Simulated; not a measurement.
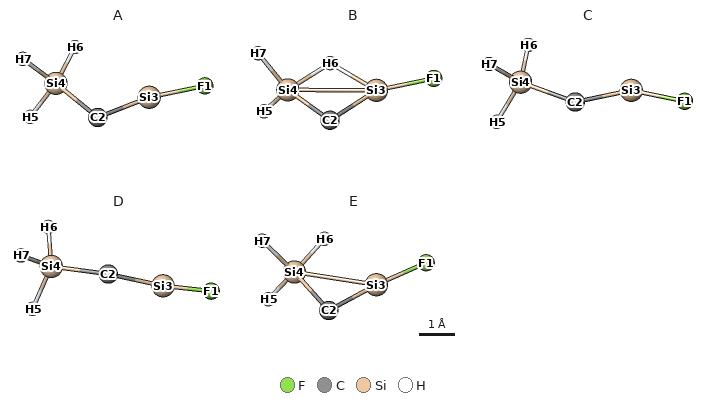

5 geometries from one relaxation of CH₃FSi₂, in shuffled order. A ball-and-stick model, seen face on.



The calculation used an electronic-structure code, RKS PBE-D4/def2-SVP. (force threshold 0.03 eV/Å; at most 250 steps)

Order the frames from highest to lowest energy.

Answer. B, E, A, C, D. They are steps 0, 5, 9, 13, 28, at +194.0 kJ/mol, +62.1 kJ/mol, +42.4 kJ/mol, +7.50 kJ/mol relative to the last. The largest move after the best rigid fit is that of H6, 1.62 Å. By element the largest moves are H 1.62 Å, F 1.18 Å, C 1.11 Å, Si 0.70 Å. Some distances before and after: Si3–H6 1.799 → 3.976 Å, Si3–Si4 2.592 → 3.318 Å, Si4–H6 1.592 → 1.506 Å, F1–Si3 1.710 → 1.634 Å. Among the angles between lasting bonds that change: Si3–C2–Si4 93.4° → 140.2°, C2–Si4–H6 85.8° → 114.4°, C2–Si4–H7 122.3° → 102.8°. The energy falls by 194.0 kJ/mol in 25 accepted moves (28 points after the start). Largest force component: 3.2 eV/Å at the start, 0.023 eV/Å at the end. The line search rejected the trial steps at points 15, 17, 23 of the run, counted from 0. The forces were under the threshold at step 18 (counted from 0), but the run went on from there. Cost: 14 s on 2 threads of AMD EPYC 9R45 96-Core, on a shared host.
